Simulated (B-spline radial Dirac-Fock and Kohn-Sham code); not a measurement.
Atomic Rg. Computed with a B-spline radial atomic code: Dirac partial waves in the static Dirac–Fock field with Furness–McCarthy exchange, no polarisation or absorption.

What should this plot look like? A map of the differential cross section for elastic electron scattering over angle and energy (one row an energy, not to scale).

The deepest dip lies at 155 eV and 150° (0.019 bohr²/sr). Marked minima (at least 40 % below the values at larger angles) show at 51 eV (75° and 135°); 83 eV (75°, 120° and 150°); 160 eV (45°, 75°, 105° and 150°); 540 eV (45°, 90°, 120° and 150°); 800 eV (45°, 75°, 120° and 150°), and at further energies up to 34 keV; above that any minima are shallower. At 90° the cross section goes from 1.0 bohr²/sr at 51 eV to 2.7 × 10⁻⁴ at 150 keV. The model is rough under about 200 eV.

The result:

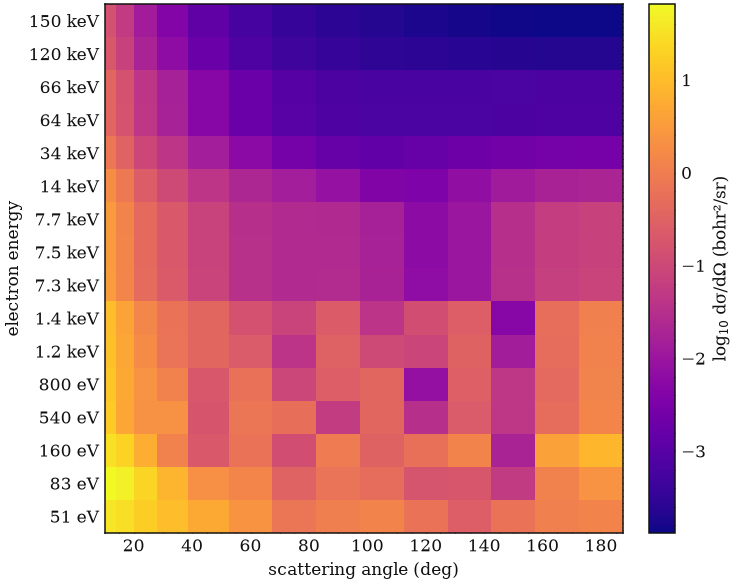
